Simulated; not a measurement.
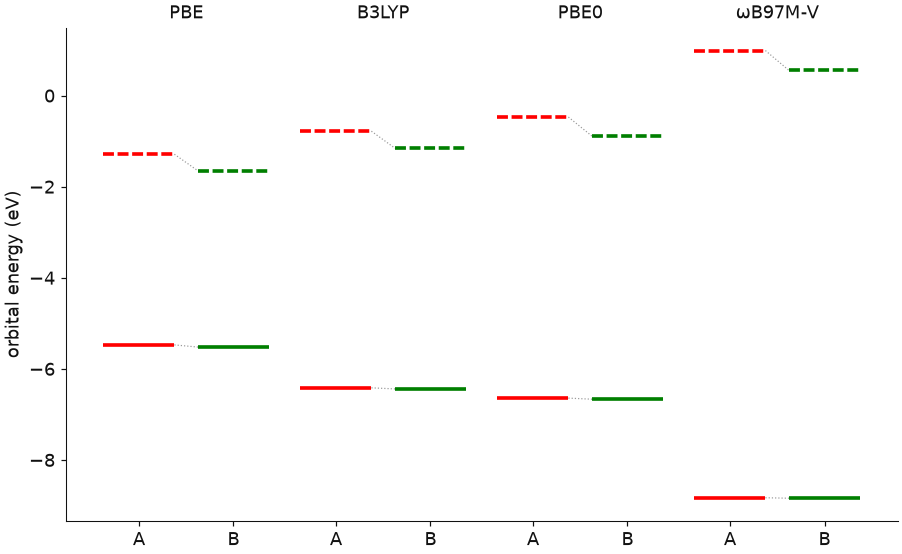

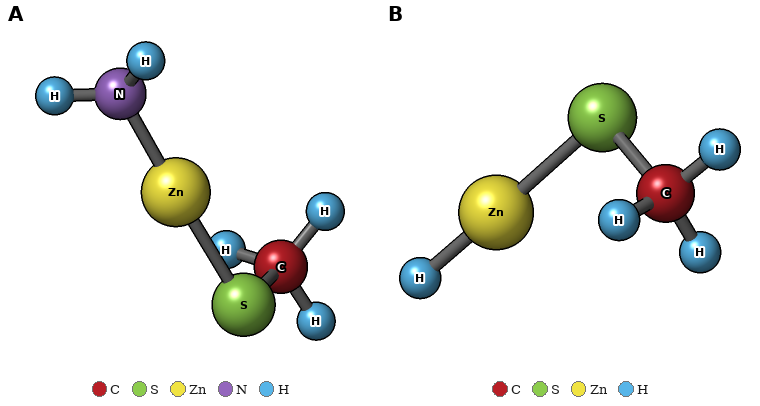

One change: A, CH₅NSZn (SMILES C[S][Zn][NH2]), becomes B, CH₄SZn (SMILES C[S][ZnH]). NH₂ on Zn is replaced by H. HOMO (solid) and LUMO (dashed) computed in def2-TZVPP at PBE0-D4/def2-TZVP geometries, both minima by their frequencies, gas phase. Empty levels above zero depend strongly on the basis.

### What does the change do to HOMO and LUMO?

PBE: the HOMO falls by 0.05 eV, the LUMO falls by 0.37 eV, and the separation goes from 4.19 to 3.87 eV. B3LYP: the HOMO falls by 0.02 eV, the LUMO falls by 0.37 eV, and the separation goes from 5.64 to 5.28 eV. PBE0: the HOMO falls by 0.02 eV, the LUMO falls by 0.42 eV, and the separation goes from 6.17 to 5.78 eV. ωB97M-V: the HOMO hardly moves, the LUMO falls by 0.44 eV, and the separation goes from 9.82 to 9.39 eV.

### Do the functionals agree on the effect?

They agree on the direction for both levels; the HOMO shift lies between −0.05 and −0.01 eV and the LUMO shift between −0.44 and −0.37 eV, while the separations themselves differ by up to 5.6 eV between functionals.

Caveats: one conformer of each flexible molecule.
